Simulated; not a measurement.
# Electron bands of IrCl₃ monolayer in an electric field

IrCl₃ monolayer; a = 6.065 Å in the plane. Computed with PBE (a plane-wave cutoff of 420 eV and 12 × 12 × 1 k-points). The field stands at right angles to the layer. Each panel has its zero at its own valence-band top.

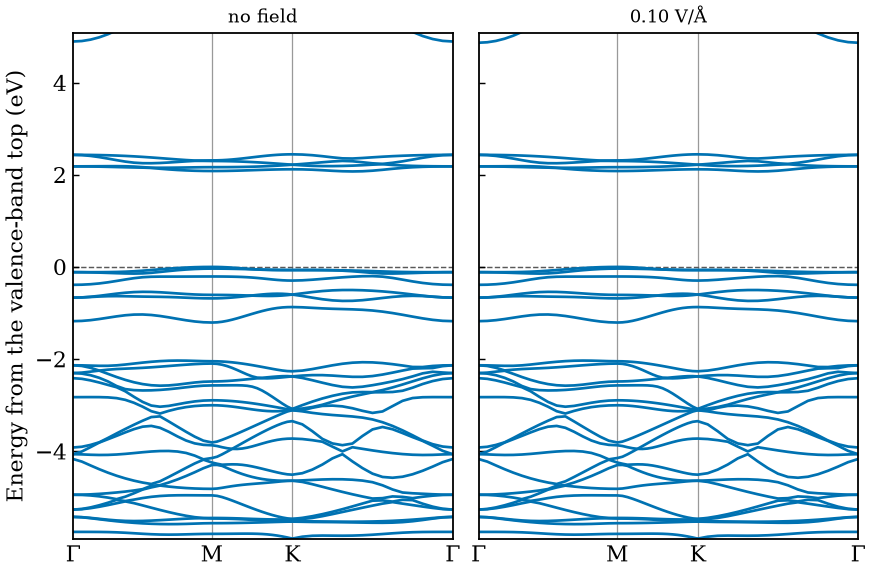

| field | gap on the path (eV) | smallest vertical gap (eV) | valence top | conduction bottom |
| --- | --- | --- | --- | --- |
| no field | 2.07 | 2.08 | M | between K and Γ (about 37 % of the way from K) |
| 0.10 V/Å | 2.07 | 2.08 | M | between K and Γ (about 37 % of the way from K) |

The gap on this path changes by less than 0.01 eV. PBE as a rule gives too small a gap, so the measured one is probably larger. Spin–orbit coupling is left out.

Run times and hardware (PBE-D3(BJ), IrCl3, 8 atoms, k-mesh 12×12×1, cutoff 420 eV), all on 2 threads of Arm Neoverse V1, shared host:

| run | wall time |
| --- | --- |
| SCF, bands and DOS | 66 s |
| SCF and bands | 66 s |
